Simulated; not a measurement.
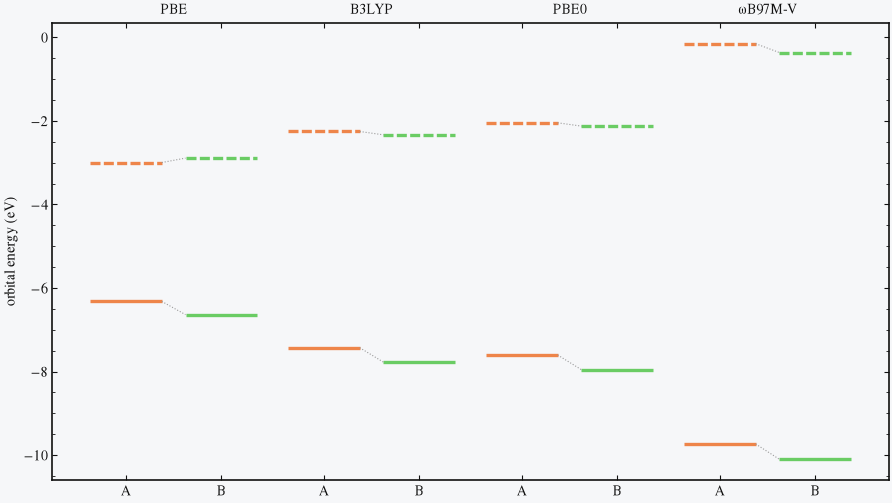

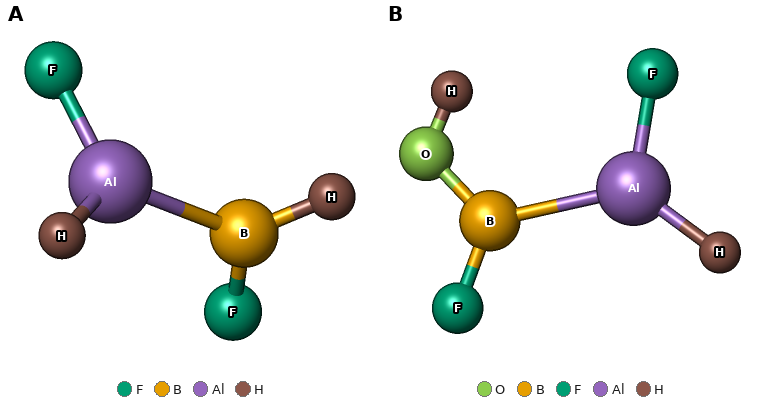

One change: A, AlBH₂F₂ (SMILES F[BH][AlH][F]), becomes B, AlBH₂OF₂ (SMILES O[B](F)[AlH][F]). H on B is replaced by OH. HOMO (solid) and LUMO (dashed) computed in def2-TZVPP at PBE0-D4/def2-TZVP geometries, both minima by their frequencies, gas phase.

What does the change do to HOMO and LUMO?

PBE: the HOMO falls by 0.32 eV, the LUMO rises by 0.11 eV, and the separation goes from 3.32 to 3.75 eV. B3LYP: the HOMO falls by 0.35 eV, the LUMO falls by 0.08 eV, and the separation goes from 5.18 to 5.44 eV. PBE0: the HOMO falls by 0.35 eV, the LUMO falls by 0.08 eV, and the separation goes from 5.56 to 5.83 eV. ωB97M-V: the HOMO falls by 0.37 eV, the LUMO falls by 0.21 eV, and the separation goes from 9.58 to 9.74 eV.

Do the functionals agree on the effect?

Not on every direction; the HOMO shift lies between −0.37 and −0.32 eV and the LUMO shift between −0.21 and 0.11 eV, while the separations themselves differ by up to 6.3 eV between functionals.

Known limits of this run: one conformer of each flexible molecule.
